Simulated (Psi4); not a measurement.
# A workflow on C2HN (SMILES C#C[N])

Aim: a structure relaxation (UBP86/def2-SVP), then the harmonic vibrations, then a single-point energy (UCCSD(T)/cc-pVDZ) of C2HN. 

Program for the calculation: Psi4 1.11.

## Step 1: The molecule

The species is C2HN (4 atoms), meant as a triplet with charge 0. As SMILES, `C#C[N]`. The coordinates come from a GFN2-xTB relaxation. The run starts from this shape.

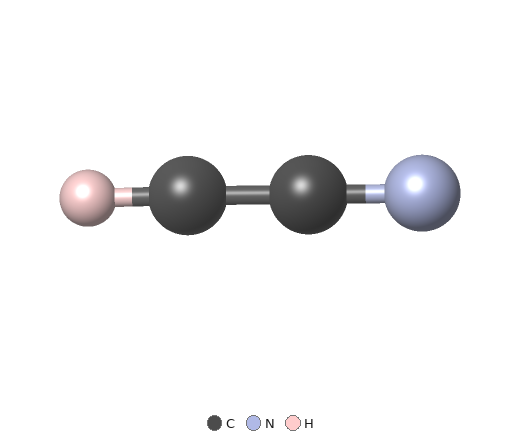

The structure, seen from a chosen angle (carbon dark grey, nitrogen light blue, hydrogen pink).

## Step 2: A structure relaxation at UBP86/def2-SVP (density fitting) (run 1)

File c2hn.in:

```
memory 1.6 GB

molecule {
  0 3
  C     -0.395460     0.475640    -0.264250
  C      0.356060    -0.419630     0.235850
  N      1.073050    -1.260060     0.699440
  H     -1.033650     1.204050    -0.671050
}

set {
  basis def2-SVP
  reference uks
  geom_maxiter 60
}

opt('bp86')
print_variables()
```

Run with:

```sh
$ psi4 -i c2hn.in -o c2hn.out -n 1
```

c2hn.out:

```text
[...]
  Running in c1 symmetry.
[...]
  Nuclear repulsion =   47.978613917410698
[...]
  Multiplicity = 3
[...]
  Nalpha       = 11
  Nbeta        = 9
[...]
    Number of basis functions: 47
[...]
   @DF-UKS iter   1:  -131.16609482882791   -2.99805e-01   1.02911e-02 DIIS/ADIIS
[...]
   @DF-UKS iter   8:  -131.32109749097032   -5.11591e-13   7.46096e-09 DIIS
[...]
   @S^2 Observed:                2.031912754E+00
[...]
    Orbital Energies [Eh]
    ---------------------
    Alpha Occupied:
       1A    -14.057543     2A    -10.003015     3A     -9.981145
       4A     -0.843387     5A     -0.705729     6A     -0.522322
       7A     -0.366039     8A     -0.366037     9A     -0.348183
      10A     -0.241657    11A     -0.241637
    Alpha Virtual:
      12A      0.020418    13A      0.021024    14A      0.025734
      15A      0.126944    16A      0.161538    17A      0.392113
      18A      0.392133    19A      0.478290    20A      0.503746
      21A      0.503847    22A      0.534921    23A      0.601547
      24A      0.702151    25A      0.757590    26A      0.757769
[...]
  @DF-UKS Final Energy:  -131.32109749097032
   => Energetics <=
    Nuclear Repulsion Energy =             46.8614116713943787
    One-Electron Energy =                -268.7994316855088073
    Two-Electron Energy =                 108.5569042133955975
    DFT Exchange-Correlation Energy =     -17.9399816902514573
    Empirical Dispersion Energy =           0.0000000000000000
    VV10 Nonlocal Energy =                  0.0000000000000000
    Total Energy =                       -131.3210974909703168
[...]
 Multipole Moments:
 ------------------------------------------------------------------------------------
     Multipole            Electronic (a.u.)      Nuclear  (a.u.)        Total (a.u.)
 ------------------------------------------------------------------------------------
 L = 1.  Multiply by 2.5417464519 to convert [e a0] to [Debye]
 Dipole X            :          0.6002549           -1.3327326           -0.7324776
 Dipole Y            :         -0.6969040            1.5509487            0.8540448
 Dipole Z            :          0.3880216           -0.8628748           -0.4748532
 Magnitude           :                                                    1.2212295
[...]
  -Total Gradient:
     Atom            X                  Y                   Z
    ------   -----------------  -----------------  -----------------
       1       -0.000075170363     0.000031340317    -0.000038503287
       2       -0.000088965329     0.000087546534     0.000018775075
       3        0.000087803057    -0.000075549816     0.000003784766
       4        0.000074811157    -0.000041252572     0.000014881705
[...]
    Final optimized geometry and variables:
    Molecular point group: c1
    Full point group: C1
    Geometry (in Angstrom), charge = 0, multiplicity = 3:
    C           -0.759730553838     0.901601998336    -0.501967541030
    C            0.014118793318    -0.018381420337     0.010679674444
    N            0.741107201321    -0.875754660221     0.487147710657
    H           -1.419331543996     1.651685885530    -0.918920462154
  Variable Map:
  ----------------------------------------------------------------------------
  "CURRENT ENERGY"              =>    -131.321097490970
  "CURRENT REFERENCE ENERGY"    =>    -131.321097490970
  "DD SOLVATION ENERGY"         =>       0.000000000000
  "DFT FUNCTIONAL TOTAL ENERGY" =>    -131.321097490970
[...]
```

On the terminal:

```text
Optimizer: Optimization complete!
```

It took 8.4 s on 1 thread of Intel Xeon 6975P-C (Granite Rapids), shared host; peak memory 0.34 GiB.

Steps, from the record of the run:

| step | energy from the first frame kept (eV) | largest force (eV/Å) |
| --- | --- | --- |
| 0 | 0.0000 | 2.4022 |
| 1 | -0.0916 | 0.0887 |
| 2 | -0.0916 | 0.0273 |
| 3 | -0.0916 | 0.0065 |

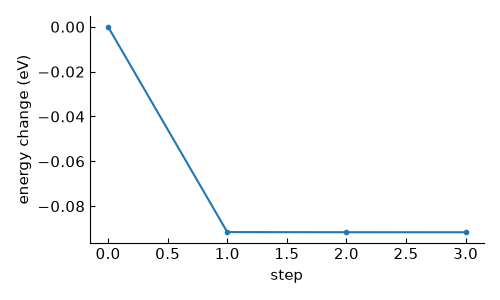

Energy along the run.

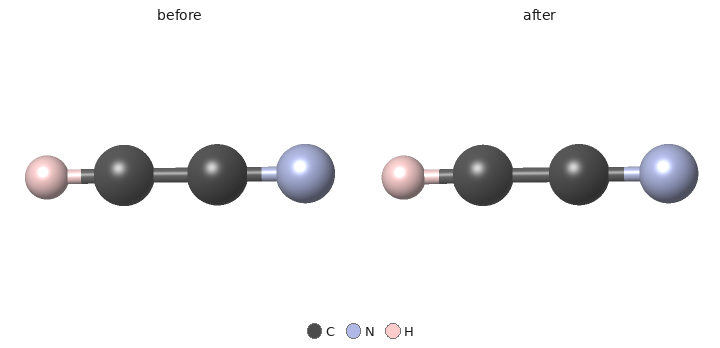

Before and after, at one scale.

After the run. Bond lengths: C1–C2 1.307 Å, C2–N3 1.221 Å, C1–H4 1.082 Å. Angles: C1–C2–N3 179.8°, C2–C1–H4 178.8°.

## Step 3: Vibrational wavenumbers at UBP86/def2-SVP (density fitting) (run 2)

File input.dat:

```
memory 1.6 GB

molecule {
  0 3
  C      0.000000     0.000000    -0.688101
  C      0.000000     0.000000     0.618780
  N      0.000000     0.000000     1.839686
  H      0.000000     0.000000    -1.770365
}

set {
  basis                      def2-SVP
  reference                  uks
  t                          298.15
  rotational_symmetry_number 1
}

e = freq('bp86')
```

Run with:

```sh
$ psi4 -i input.dat -o output.dat -n 1
```

output.dat (excerpt; [...] marks lines left out):

```text
[...]
  Running in c2v symmetry.
[...]
  Nuclear repulsion =   46.862257332355199
[...]
  Multiplicity = 3
[...]
  Nalpha       = 11
  Nbeta        = 9
[...]
    Number of basis functions: 47
[...]
   @DF-UKS iter   1:  -131.17877537769417   -3.74007e-01   1.67095e-02 ADIIS/DIIS
[...]
  Running in cs symmetry.
[...]
   @DF-UKS iter  13:  -131.32109700100483   -1.13687e-13   3.93053e-09 DIIS
[...]
   @S^2 Observed:                2.031910099E+00
[...]
  @DF-UKS Final Energy:  -131.32109700100483
   => Energetics <=
    Nuclear Repulsion Energy =             46.8622479417056681
    One-Electron Energy =                -268.8010363556049356
    Two-Electron Energy =                 108.5577261121464261
    DFT Exchange-Correlation Energy =     -17.9400346992519850
    Empirical Dispersion Energy =           0.0000000000000000
    VV10 Nonlocal Energy =                  0.0000000000000000
    Total Energy =                       -131.3210970010048300
[...]
 Multipole Moments:
[...]
  -Total Gradient:
     Atom            X                  Y                   Z
    ------   -----------------  -----------------  -----------------
       1        0.000000000000     0.000011487061    -0.000151405545
       2        0.000000000000    -0.000019170823    -0.000081428005
       3        0.000000000000     0.000009326446     0.000077841921
       4        0.000000000000    -0.000001669518     0.000152207585
[...]
  ==> Harmonic Vibrational Analysis <==
[...]
  Freq [cm^-1]                153.7951i           153.7948i            439.4001
[...]
  IR activ [km/mol]            41.0683             41.0683              0.7819
[...]
  Freq [cm^-1]                 439.4001           1246.6300           1784.6149
[...]
  IR activ [km/mol]             0.7819              3.8550             18.5908
[...]
  Freq [cm^-1]                3370.0954
[...]
  IR activ [km/mol]            72.1138
[...]
  Total E_0, Enthalpy at 0 [K]                                                         -131.30451156 [Eh]
[...]
  Total H, Enthalpy at  298.15 [K]                                                     -131.30064562 [Eh]
[...]
  Total G, Gibbs energy at  298.15 [K]                                                 -131.32697648 [Eh]
[...]
```

On the terminal:

```text
Warning: thermodynamics relations excluded imaginary frequencies: ['153.7951i' '153.7948i']
Warning: used thermodynamics relations inappropriate for low-frequency modes: ['439.4001' '439.4001']
```

Wall time 29 s (1 thread of Intel Xeon 6975P-C (Granite Rapids), shared host); peak memory 0.33 GiB.

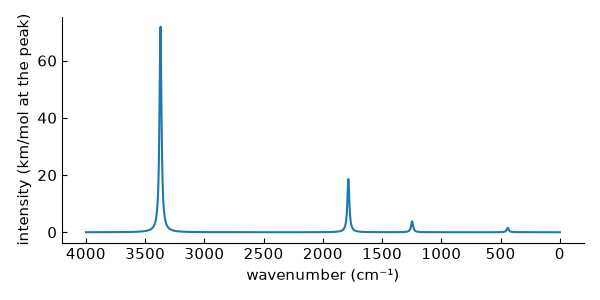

Harmonic infrared spectrum, unscaled, lines broadened by 10 cm⁻¹.

## Step 4: The energy at UCCSD(T)/cc-pVDZ (run 3)

File c2hn.inp:

```
memory 1.6 GB

molecule geom {
  0 3
  C     -0.413380     0.497635    -0.276974
  C      0.360470    -0.422349     0.235673
  N      1.087458    -1.279722     0.712141
  H     -1.072981     1.247719    -0.693927
  units angstrom
}

set {
  basis cc-pVDZ
  reference uhf
  scf_type pk
  freeze_core true
}

energy("ccsd(t)")
```

Run with:

```sh
$ psi4 c2hn.inp c2hn.out -n 1
```

c2hn.out:

```text
[...]
  Running in c1 symmetry.
[...]
  Nuclear repulsion =   46.861408198506375
[...]
  Multiplicity = 3
[...]
  Nalpha       = 11
  Nbeta        = 9
[...]
    Number of basis functions: 47
[...]
   @UHF iter   1:  -130.58962404321181   -1.10720e+00   6.16460e-03 ADIIS/DIIS
[...]
   @UHF iter  15:  -130.68914625241877   -5.11591e-13   3.29688e-09 DIIS
[...]
   @S^2 Observed:                2.393549229E+00
[...]
    Orbital Energies [Eh]
    ---------------------
    Alpha Occupied:
       1A    -15.633033     2A    -11.318051     3A    -11.281034
       4A     -1.266389     5A     -1.059275     6A     -0.755057
       7A     -0.617641     8A     -0.579339     9A     -0.579333
      10A     -0.439212    11A     -0.439177
    Alpha Virtual:
      12A      0.167148    13A      0.247541    14A      0.247557
      15A      0.361835    16A      0.418678    17A      0.616496
      18A      0.616590    19A      0.650965    20A      0.764297
      21A      0.764360    22A      0.844790    23A      0.891184
      24A      1.029051    25A      1.029334    26A      1.061129
[...]
  @UHF Final Energy:  -130.68914625241877
   => Energetics <=
    Nuclear Repulsion Energy =             46.8614081985063748
    One-Electron Energy =                -268.5970599651084285
    Two-Electron Energy =                  91.0465055141832806
    Total Energy =                       -130.6891462524187659
  UHF NO Occupations:
  HONO-2 :    9  A 1.9055340
  HONO-1 :   10  A 1.0000000
[...]
 Multipole Moments:
 ------------------------------------------------------------------------------------
     Multipole            Electronic (a.u.)      Nuclear  (a.u.)        Total (a.u.)
 ------------------------------------------------------------------------------------
 L = 1.  Multiply by 2.5417464519 to convert [e a0] to [Debye]
 Dipole X            :          0.5954633           -1.3327328           -0.7372696
 Dipole Y            :         -0.6912628            1.5509491            0.8596863
 Dipole Z            :          0.3848481           -0.8628747           -0.4780267
 Magnitude           :                                                    1.2292829
[...]
      * MP2 total energy                      = -131.007263718088353
[...]
      * CCSD total energy                     = -131.056085203264132
[...]
      * CCSD(T) total energy                     = -131.071014302273397
[...]
```

Run time: 5.1 s. Hardware: 1 thread of Intel Xeon 6975P-C (Granite Rapids), shared host; peak memory 0.22 GiB.

## Step 5: Results

```
                                                                           quantity                  value
                                     run 1, UBP86/def2-SVP: total energy at the end          -131.32110 Eh
                                               run 1, UBP86/def2-SVP: dipole moment                 3.10 D
                          run 1, UBP86/def2-SVP: HOMO energy (highest over α and β)               -6.58 eV
                           run 1, UBP86/def2-SVP: LUMO energy (lowest over α and β)               -4.55 eV
                                                        run 1, UBP86/def2-SVP: ⟨S²⟩                  2.032
                                  run 2, UBP86/def2-SVP: lowest harmonic wavenumber  154i cm⁻¹ (imaginary)
                                 run 2, UBP86/def2-SVP: highest harmonic wavenumber              3370 cm⁻¹
                                              run 3, UCCSD(T)/cc-pVDZ: total energy          -131.07101 Eh
run 3, UCCSD(T)/cc-pVDZ: HOMO energy (Hartree–Fock orbitals) (highest over α and β)              -11.95 eV
 run 3, UCCSD(T)/cc-pVDZ: LUMO energy (Hartree–Fock orbitals) (lowest over α and β)                2.17 eV
               run 3, UCCSD(T)/cc-pVDZ: correlation energy (3 core orbitals frozen)             -381.9 mEh
                                            run 3, UCCSD(T)/cc-pVDZ: (T) correction             -14.93 mEh
                         run 3, UCCSD(T)/cc-pVDZ: ⟨S²⟩ of the reference determinant                  2.394
                                             run 3, UCCSD(T)/cc-pVDZ: T1 diagnostic                  0.063
```

In words: The optimisation (run 1, UBP86/def2-SVP) took 4 steps and changed the energy by -0.092 eV. 2 modes are imaginary (lowest 154i cm⁻¹): a higher-order saddle point, unless the integration grid spoils the Hessian. ⟨S²⟩ (run 3, UCCSD(T)/cc-pVDZ) is 2.39 where a pure triplet has 2.00: the reference is spin-contaminated. The T1 diagnostic (run 3, UCCSD(T)/cc-pVDZ) of 0.063 is above the customary mark for such species, so a single reference may not serve. The triples (run 3, UCCSD(T)/cc-pVDZ) make up 3.9 % of the correlation energy.
